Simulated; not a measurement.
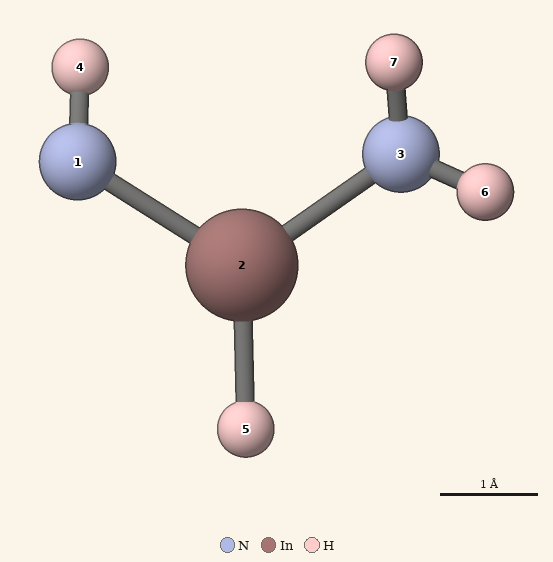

*The starting structure (ball-and-stick view, seen on its broad side; atoms are numbered from 1 in the order of the input). Sticks mark near contacts.*

Bond lengths as drawn: H–In 1.70 Å, H–N 1.01 Å and In–N 2.02 Å.

**InN2H4: geometry relaxation**

InN2H4, multiplicity 2, computed with B3LYP/def2-SVP, UKS, core potentials def2-SVP.

Figures and captions count atoms from 1; the log counts them from 0 in places.

**The input**
```yaml
crystal:
  periodic: [false, false, false]
  atoms:
    - {symbol: "N", position_ang: [-0.969700, 0.858000, -1.127000]}
    - {symbol: In, position_ang: [0.248000, 0.564800, 0.455500]}
    - {symbol: "N", position_ang: [0.742700, -1.375200, 0.709600]}
    - {symbol: H, position_ang: [-1.482100, 0.076800, -1.506600]}
    - {symbol: H, position_ang: [0.799000, 1.819200, 1.467500]}
    - {symbol: H, position_ang: [1.570900, -1.614700, 1.231800]}
    - {symbol: H, position_ang: [0.629500, -2.018100, -0.059000]}
basis:
  gaussian: {orbitals: def2-SVP}
magnetization: {spin_polarized: true, initial_magnetization: 1}
hamiltonian: {xc: {name: B3LYP}}
relax: {}
```

Run on 1 thread of Arm Neoverse V2, 24 GiB of memory available, shared host.

Run as:
```bash
dft run in.yaml --threads 1 --pin off --max-ram 3480MiB --events-out events.jsonl --progress --plain --runs-dir runs
```

**The program's output**
```
The last accepted step is kept in runs//last_step.txt (removed where the run ends without a failure and the disk answers)
Functional definition: B3LYP
  name "B3LYP"
  parameter a0 = 0.2
  parameter ax = 0.72
  parameter ac = 0.81
  exchange = (1 - a0 - ax)*slater_x + ax*b88_x + a0*exact_x
  correlation = (1 - ac)*vwn_rpa_c + ac*lyp_c
906 factors; integrals over basis functions are off by at most 2.8e-4 eV
mean field evaluation 1: about -8204.6784 eV, gradient 5.0e1 eV
mean field evaluation 2: about -8166.0892 eV, gradient 9.0e1 eV
mean field evaluation 4: about -8215.2577 eV, gradient 1.1e1 eV
mean field evaluation 8: about -8215.8459 eV, gradient 1.6e-1 eV
mean field evaluation 16: about -8215.8511 eV, gradient 2.0e-3 eV
mean field -8215.85114775 eV, -301.9269607761 hartree, gradient 1.7e-5 eV, S^2 0.755958; 2 other end points of the search recorded, 0 dependent functions left out
the calculation of the forces begins
reference -8215.85140146 eV, -301.9269700997 hartree; 20, 19 occupied and 54, 55 virtual orbitals, 906 factors
relax step   1: F+E_penalty+E_count = -8215.85114775 eV  Δ(F+E_penalty+E_count) = +0.000e0 eV  max|allowed force component| = 1.263e0 eV/Å  Δτ_max = 0.0000 Å  (55 SCF iters, accepted)
these checks for a lower state are left out or cut short: starts, cluster_reference, orbital_swaps, neighbouring_geometries, increment
906 factors; integrals over basis functions are off by at most 3.0e-4 eV
mean field evaluation 32: about -8215.9300 eV, gradient 6.2e-1 eV
mean field -8215.96446972 eV, -301.9311252813 hartree, gradient 1.6e-5 eV, S^2 0.756029; 0 other end points of the search recorded, 0 dependent functions left out
[... from here on the field's lines of each further geometry are left out, up to the last ...]
relax step   2: F+E_penalty+E_count = -8215.96446972 eV  Δ(F+E_penalty+E_count) = -1.133e-1 eV  max|allowed force component| = 1.096e0 eV/Å  Δτ_max = 0.1938 Å  (42 SCF iters, accepted)
relax step   3: F+E_penalty+E_count = -8215.92360367 eV  Δ(F+E_penalty+E_count) = +4.087e-2 eV  max|allowed force component| = 1.885e0 eV/Å  Δτ_max = 0.1948 Å  (41 SCF iters, rejected (line search))
relax step   4: F+E_penalty+E_count = -8216.00769904 eV  Δ(F+E_penalty+E_count) = -4.323e-2 eV  max|allowed force component| = 1.487e-1 eV/Å  Δτ_max = 0.0973 Å  (37 SCF iters, accepted)
relax step   5: F+E_penalty+E_count = -8216.01646029 eV  Δ(F+E_penalty+E_count) = -8.761e-3 eV  max|allowed force component| = 1.342e-1 eV/Å  Δτ_max = 0.1000 Å  (38 SCF iters, accepted)
relax step   6: F+E_penalty+E_count = -8216.01812603 eV  Δ(F+E_penalty+E_count) = -1.666e-3 eV  max|allowed force component| = 1.881e-1 eV/Å  Δτ_max = 0.1200 Å  (37 SCF iters, accepted)
relax step   7: F+E_penalty+E_count = -8216.02584506 eV  Δ(F+E_penalty+E_count) = -7.719e-3 eV  max|allowed force component| = 2.963e-2 eV/Å  Δτ_max = 0.0744 Å  (37 SCF iters, accepted)
relax step   8: F+E_penalty+E_count = -8216.02886389 eV  Δ(F+E_penalty+E_count) = -3.019e-3 eV  max|allowed force component| = 7.489e-2 eV/Å  Δτ_max = 0.1289 Å  (37 SCF iters, accepted)
relax step   9: F+E_penalty+E_count = -8216.02749974 eV  Δ(F+E_penalty+E_count) = +1.364e-3 eV  max|allowed force component| = 6.687e-2 eV/Å  Δτ_max = 0.0672 Å  (36 SCF iters, rejected (line search))
relax step  10: F+E_penalty+E_count = -8216.02959514 eV  Δ(F+E_penalty+E_count) = -7.313e-4 eV  max|allowed force component| = 4.852e-3 eV/Å  Δτ_max = 0.0336 Å  (37 SCF iters, accepted)
relax step  11: F+E_penalty+E_count = -8216.02962754 eV  Δ(F+E_penalty+E_count) = -3.240e-5 eV  max|allowed force component| = 4.703e-2 eV/Å  Δτ_max = 0.0198 Å  (33 SCF iters, accepted)
the calculation of the forces begins
reference -8216.02990358 eV, -301.9335299314 hartree; 20, 19 occupied and 54, 55 virtual orbitals, 906 factors
relax step  12: F+E_penalty+E_count = -8216.02964749 eV  Δ(F+E_penalty+E_count) = -1.995e-5 eV  max|allowed force component| = 9.581e-3 eV/Å  Δτ_max = 0.0064 Å  (31 SCF iters, accepted)
906 factors; integrals over basis functions are off by at most 4.6e-4 eV
mean field evaluation 128: about -8216.0296 eV, gradient 1.8e-4 eV
```

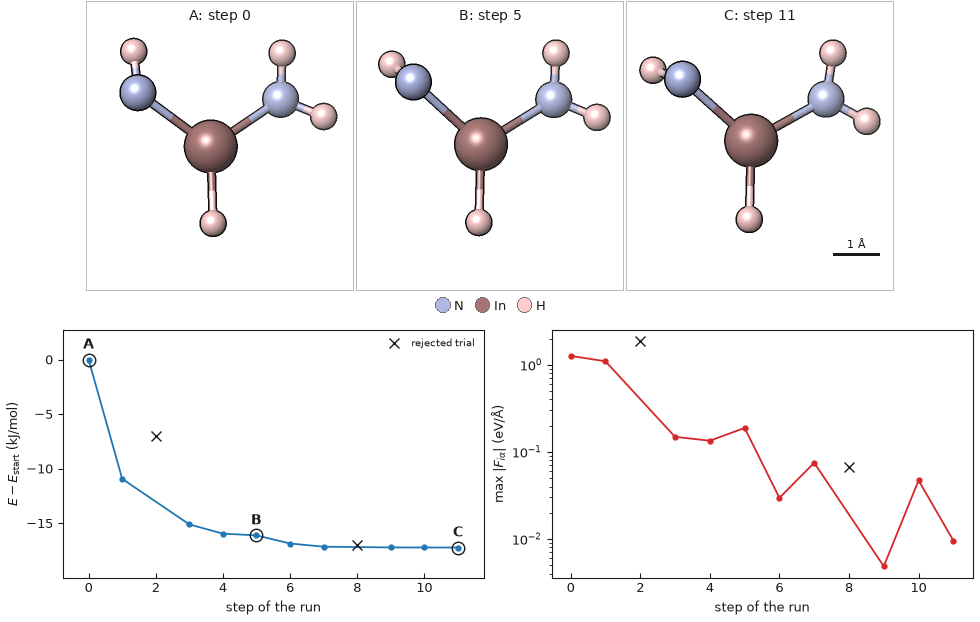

*Frames of the relaxation (ball-and-stick view, seen at a tilt) above the curves, on which the letters mark them (the first geometry is step 0 here and step 1 in the log).*

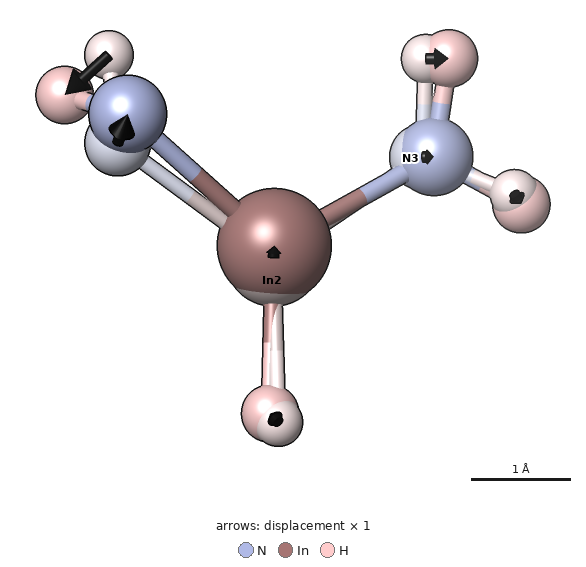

*Start (faint) and end (solid) with the displacements as black arrows, at true length (ball-and-stick view, seen at a tilt). The two geometries are laid on each other by the best rigid fit.*

The largest move after the best rigid fit is that of H4, 0.62 Å. Largest moves by element: H 0.62 Å, N 0.39 Å, In 0.13 Å. Distances before and after: N1–In2 2.018 → 2.106 Å, N1–H4 1.008 → 1.037 Å, In2–H5 1.703 → 1.724 Å, In2–N3 2.018 → 2.037 Å. Among the angles that change: In2–N1–H4 119.3° → 109.1°, N3–In2–H5 123.6° → 120.4°, In2–N3–H7 119.3° → 121.3°. The energy falls by 17.2 kJ/mol in 11 geometry steps. The largest force component goes from 1.3 to 0.0096 eV/Å. The line search rejected the trial steps at points 2, 8 (counted from 0) and went back. (Atoms are counted from 1 in the order of the input.)

```
mean field -8216.02964749 eV, -301.9335205204 hartree, gradient 2.4e-5 eV, S^2 0.755406; 3 other end points of the search recorded, 0 dependent functions left out
the calculation of the forces begins
reference -8216.02990358 eV, -301.9335299314 hartree; 20, 19 occupied and 54, 55 virtual orbitals, 906 factors
Total energy: -8216.02990358 eV, -301.9335299314 hartree
Atom 0 at    -0.818574     0.724666    -1.443309 Å, force     0.000854     0.003891     0.000076 eV/Å
Atom 1 at     0.233887     0.481693     0.364524 Å, force    -0.000542    -0.008887    -0.004653 eV/Å
Atom 2 at     0.860486    -1.425256     0.711378 Å, force     0.009581    -0.004357     0.007968 eV/Å
Atom 3 at    -1.824955     0.537606    -1.277282 Å, force    -0.002441    -0.000417    -0.000627 eV/Å
Atom 4 at     0.635279     1.745000     1.466227 Å, force     0.000449     0.003852     0.001457 eV/Å
Atom 5 at     1.606219    -1.624637     1.373043 Å, force    -0.005200     0.001540    -0.002789 eV/Å
Atom 6 at     0.845958    -2.128273    -0.022780 Å, force    -0.002702     0.004378    -0.001432 eV/Å
Dipole moment:     0.022413    -0.166736     0.240213 e Å
```

**Trajectory as extended XYZ (Å, eV, eV/Å), 12 frames, from step=1 to step=12**
```
7
Properties=species:S:1:pos:R:3:forces:R:3 step=1 energy=-8215.85115
N    -0.9697    0.8580   -1.1270   -0.1813   1.2630  -0.8999
In    0.2480    0.5648    0.4555    0.3618   0.1169   0.7756
N     0.7427   -1.3752    0.7096    0.0404  -0.0688   0.1935
H    -1.4821    0.0768   -1.5066   -0.5318  -0.8747  -0.1339
H     0.7990    1.8192    1.4675    0.0330   0.0897   0.1147
H     1.5709   -1.6147    1.2318    0.3599  -0.2049   0.2425
H     0.6295   -2.0181   -0.0590   -0.0821  -0.3211  -0.2925
7
Properties=species:S:1:pos:R:3:forces:R:3 step=2 energy=-8215.96447
N    -0.8994    0.9115   -1.2879   -1.0961  -0.9247  -0.5405
In    0.2543    0.5654    0.4187    0.1058  -0.2179   0.2441
N     0.8065   -1.3889    0.7075   -0.0014   0.0994   0.0011
H    -1.6454    0.1458   -1.4282    1.0097   1.0229   0.3225
H     0.7468    1.8087    1.5030   -0.0021  -0.0301  -0.0033
H     1.5989   -1.6545    1.2888   -0.0222   0.0484  -0.0202
H     0.6765   -2.0772   -0.0302    0.0063   0.0020  -0.0039
7
Properties=species:S:1:pos:R:3:forces:R:3 step=3 energy=-8215.92360 accepted=F
N    -0.8084    0.8710   -1.4164   -1.8846  -1.2639   0.2866
In    0.2014    0.5232    0.4116    0.2758  -0.0384  -0.0771
N     0.8258   -1.4014    0.7219   -0.0421   0.0011  -0.0545
H    -1.7459    0.2840   -1.3347    1.7772   1.1953  -0.2397
H     0.7076    1.7598    1.4967   -0.0597   0.0149   0.0636
H     1.6334   -1.6234    1.3018   -0.0850   0.0616  -0.0070
H     0.7243   -2.1025   -0.0091    0.0184   0.0295   0.0281
7
Properties=species:S:1:pos:R:3:forces:R:3 step=4 energy=-8216.00770
N    -0.9073    0.9033   -1.3377   -0.1328  -0.1355  -0.1254
In    0.2383    0.5397    0.3864    0.0636   0.0458   0.1087
N     0.8126   -1.3926    0.6958    0.0162  -0.0218   0.0181
H    -1.6880    0.2147   -1.3744    0.1080   0.1487   0.0488
H     0.7631    1.7561    1.4907   -0.0477  -0.0095  -0.0073
H     1.5504   -1.6248    1.3580   -0.0184   0.0018  -0.0832
H     0.7691   -2.0857   -0.0470    0.0111  -0.0294   0.0403
7
Properties=species:S:1:pos:R:3:forces:R:3 step=5 energy=-8216.01646
N    -0.8480    0.8582   -1.3985   -0.1020  -0.1319   0.0688
In    0.2426    0.5363    0.3828   -0.0326  -0.1205  -0.0615
N     0.8355   -1.3955    0.6984    0.0131   0.0480   0.0361
H    -1.7280    0.3021   -1.3468    0.1342   0.1239   0.0005
H     0.6943    1.7477    1.5189    0.0089   0.0165  -0.0124
H     1.6263   -1.6014    1.3061   -0.0627  -0.0228  -0.0376
H     0.7156   -2.1365    0.0109    0.0412   0.0869   0.0062
7
Properties=species:S:1:pos:R:3:forces:R:3 step=6 energy=-8216.01813
N    -0.7876    0.7545   -1.4001    0.0960   0.0734  -0.0363
In    0.2496    0.5379    0.4152    0.0447  -0.0824  -0.0277
N     0.8071   -1.4035    0.7223    0.0455   0.0308   0.0607
H    -1.7208    0.3264   -1.2882   -0.1881  -0.0424  -0.0258
H     0.6571    1.8046    1.4940    0.0310   0.0510   0.0679
H     1.6216   -1.6538    1.2797   -0.0517   0.0385   0.0066
H     0.7112   -2.0554   -0.0511    0.0226  -0.0689  -0.0453
7
Properties=species:S:1:pos:R:3:forces:R:3 step=7 energy=-8216.02585
N    -0.8195    0.7835   -1.4121    0.0296  -0.0055   0.0238
In    0.2487    0.5218    0.3872   -0.0202  -0.0277  -0.0275
N     0.8217   -1.4106    0.7148    0.0070  -0.0037  -0.0175
H    -1.7633    0.3688   -1.2997   -0.0206   0.0182   0.0013
H     0.6752    1.7720    1.4917    0.0006   0.0019  -0.0001
H     1.5992   -1.6346    1.3311   -0.0018   0.0138   0.0097
H     0.7763   -2.0900   -0.0412    0.0053   0.0029   0.0103
7
Properties=species:S:1:pos:R:3:forces:R:3 step=8 energy=-8216.02886
N    -0.8255    0.7556   -1.4350   -0.0052  -0.0156   0.0207
In    0.2432    0.4945    0.3638   -0.0215  -0.0749  -0.0144
N     0.8486   -1.4249    0.7111   -0.0196   0.0379  -0.0321
H    -1.8159    0.4851   -1.2822    0.0372   0.0155   0.0049
H     0.6521    1.7501    1.4708    0.0038   0.0065   0.0016
H     1.5918   -1.6286    1.3741    0.0143   0.0068   0.0038
H     0.8441   -2.1210   -0.0307   -0.0090   0.0237   0.0156
7
Properties=species:S:1:pos:R:3:forces:R:3 step=9 energy=-8216.02750 accepted=F
N    -0.8087    0.7296   -1.4517   -0.0349  -0.0120   0.0377
In    0.2189    0.4710    0.3680    0.0669   0.0355  -0.0045
N     0.8625   -1.4278    0.7227   -0.0028  -0.0226  -0.0048
H    -1.8165    0.5522   -1.2828   -0.0219   0.0023  -0.0419
H     0.6199    1.7353    1.4702   -0.0060   0.0026   0.0020
H     1.6468   -1.6071    1.3444   -0.0223  -0.0147   0.0137
H     0.8154   -2.1424    0.0011    0.0210   0.0089  -0.0022
7
Properties=species:S:1:pos:R:3:forces:R:3 step=10 energy=-8216.02959
N    -0.8199    0.7399   -1.4408    0.0009  -0.0049   0.0045
In    0.2362    0.4838    0.3635   -0.0041   0.0023   0.0018
N     0.8575   -1.4249    0.7123    0.0013  -0.0027  -0.0001
H    -1.8201    0.5183   -1.2796   -0.0006   0.0037  -0.0031
H     0.6386    1.7449    1.4681    0.0013   0.0009  -0.0020
H     1.6067   -1.6234    1.3703   -0.0024  -0.0020  -0.0036
H     0.8394   -2.1278   -0.0219    0.0035   0.0027   0.0025
7
Properties=species:S:1:pos:R:3:forces:R:3 step=11 energy=-8216.02963
N    -0.8197    0.7309   -1.4430   -0.0470  -0.0108   0.0082
In    0.2332    0.4792    0.3635    0.0031   0.0024  -0.0006
N     0.8602   -1.4272    0.7129   -0.0028   0.0029  -0.0005
H    -1.8263    0.5370   -1.2781    0.0457   0.0093  -0.0087
H     0.6359    1.7438    1.4640   -0.0014   0.0007   0.0014
H     1.6064   -1.6237    1.3746    0.0031  -0.0026   0.0013
H     0.8487   -2.1292   -0.0221   -0.0006  -0.0019  -0.0010
7
Properties=species:S:1:pos:R:3:forces:R:3 step=12 energy=-8216.02965
N    -0.8186    0.7247   -1.4433    0.0009   0.0039   0.0001
In    0.2339    0.4817    0.3645   -0.0005  -0.0089  -0.0047
N     0.8605   -1.4253    0.7114    0.0096  -0.0044   0.0080
H    -1.8250    0.5376   -1.2773   -0.0024  -0.0004  -0.0006
H     0.6353    1.7450    1.4662    0.0004   0.0039   0.0015
H     1.6062   -1.6246    1.3730   -0.0052   0.0015  -0.0028
H     0.8460   -2.1283   -0.0228   -0.0027   0.0044  -0.0014
```

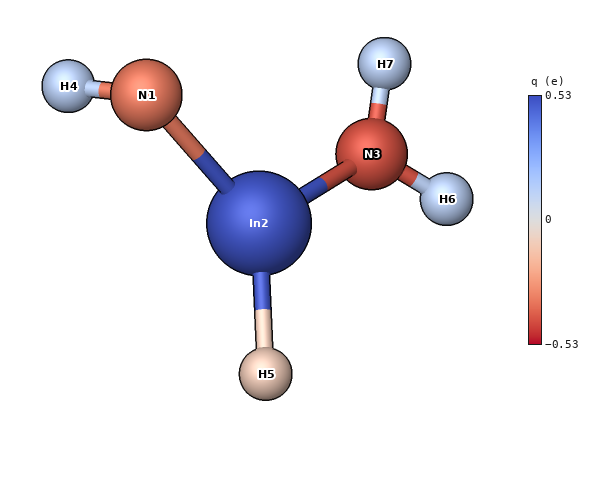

*Mulliken charges, as the colour of each atom (ball-and-stick view, seen at a tilt; atoms are numbered from 1 in the order of the input).*

By element: N −0.42 to −0.34, In +0.50 and H −0.10 to +0.12 e.

**Key numbers**

- outcome: converged
- total energy: −301.933530 hartree
- basis functions: 74
- largest force: 0.013 eV/Å
- ⟨S²⟩: 0.755
- SCF solution under orbital rotations: stable
- dipole moment: 1.41 D
- wall time: 50 s
- peak memory: 0.2 GiB
